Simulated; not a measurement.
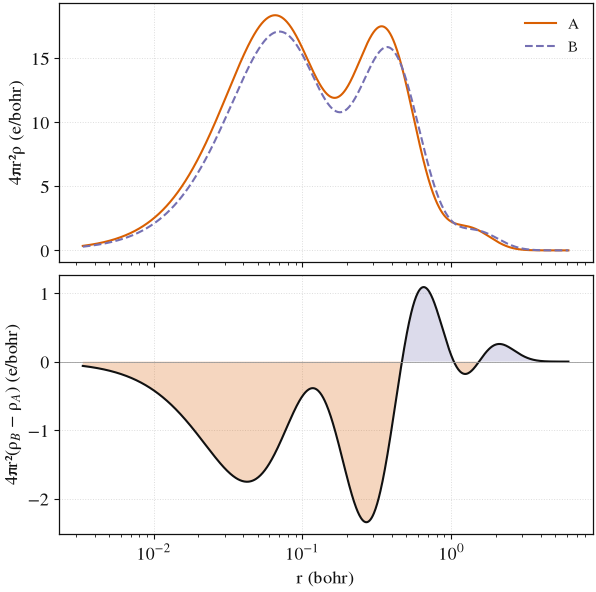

Two nuclei with the same 12 electrons, [Ne] 3s2, were computed: P³⁺; S⁴⁺. Method: scalar-relativistic Kohn-Sham, exchange-only LDA, spin-polarised, spherical densities, finite nucleus; computed with the in-house radial solver.

The plot shows both radial densities and the radial density of run B less that of run A; on the logarithmic r axis, areas aren't charges.

**Which run is A and which is B? Where does the charge move?**

A is S⁴⁺; B is P³⁺. B holds 0.67 electrons more than A where the difference is positive (most at r = 0.65 bohr) and 0.67 electrons fewer where it is negative (most at r = 0.27 bohr), with no net change. The larger nuclear charge draws every shell in.

Run times: of two timed runs behind this, the shorter needed 1.9 s of wall time and the longer 2 s, on one thread (processor not recorded).
